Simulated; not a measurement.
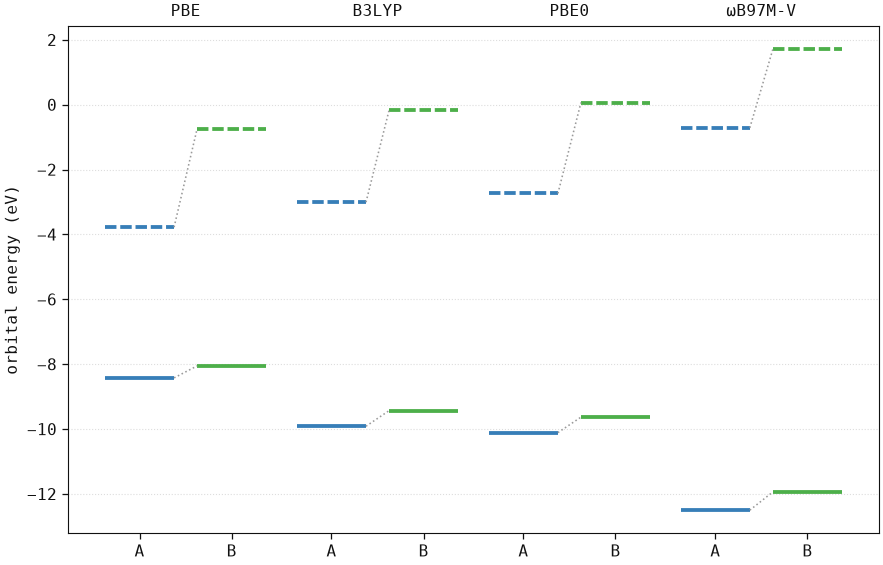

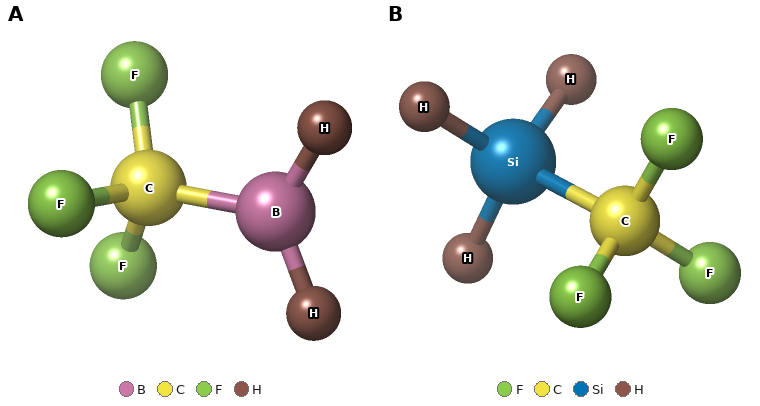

One change: A, CH₂BF₃ (SMILES BC(F)(F)F), becomes B, CH₃F₃Si (SMILES FC(F)(F)[SiH3]). BH₂ on C is replaced by SiH₃. HOMO (solid) and LUMO (dashed) computed in def2-TZVPP at PBE0-D4/def2-TZVP geometries, both minima by their frequencies, gas phase. Empty levels above zero depend strongly on the basis.

**What does the change do to HOMO and LUMO?**

PBE: the HOMO rises by 0.37 eV, the LUMO rises by 3.03 eV, and the separation goes from 4.65 to 7.31 eV. B3LYP: the HOMO rises by 0.48 eV, the LUMO rises by 2.83 eV, and the separation goes from 6.91 to 9.26 eV. PBE0: the HOMO rises by 0.48 eV, the LUMO rises by 2.80 eV, and the separation goes from 7.37 to 9.70 eV. ωB97M-V: the HOMO rises by 0.56 eV, the LUMO rises by 2.42 eV, and the separation goes from 11.79 to 13.65 eV.

**Do the functionals agree on the effect?**

They agree on the direction for both levels; the HOMO shift lies between 0.37 and 0.56 eV and the LUMO shift between 2.42 and 3.03 eV, while the separations themselves differ by up to 7.1 eV between functionals.
